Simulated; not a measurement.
# Electron bands of 1T-ZnF₂ monolayer

1T-ZnF₂ monolayer; a = 3.159 Å in the plane. These bands were computed with PBE (a plane-wave cutoff of 420 eV and 24 × 24 × 1 k-points). Zero is the top of the valence band.

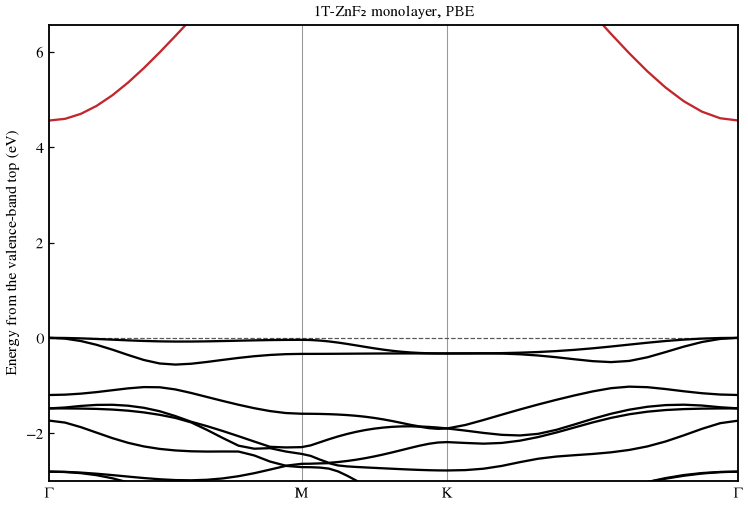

## Read from the plot

1. Where on the path is the highest filled state?
2. Where is the bottom of the conduction band?
3. Is the gap on this path direct, and how large is it?

## Answers

1. At Γ.
2. At Γ.
3. Direct, 4.56 eV.

Gaps from PBE tend to fall short of measured ones, often by a third or more.

The run (SCF, bands and DOS, PBE-D3(BJ), ZnF2, 3 atoms, k-mesh 24×24×1, cutoff 420 eV) took 8.6 s on 2 threads of Intel Xeon Platinum 8488C (Sapphire Rapids), shared host.
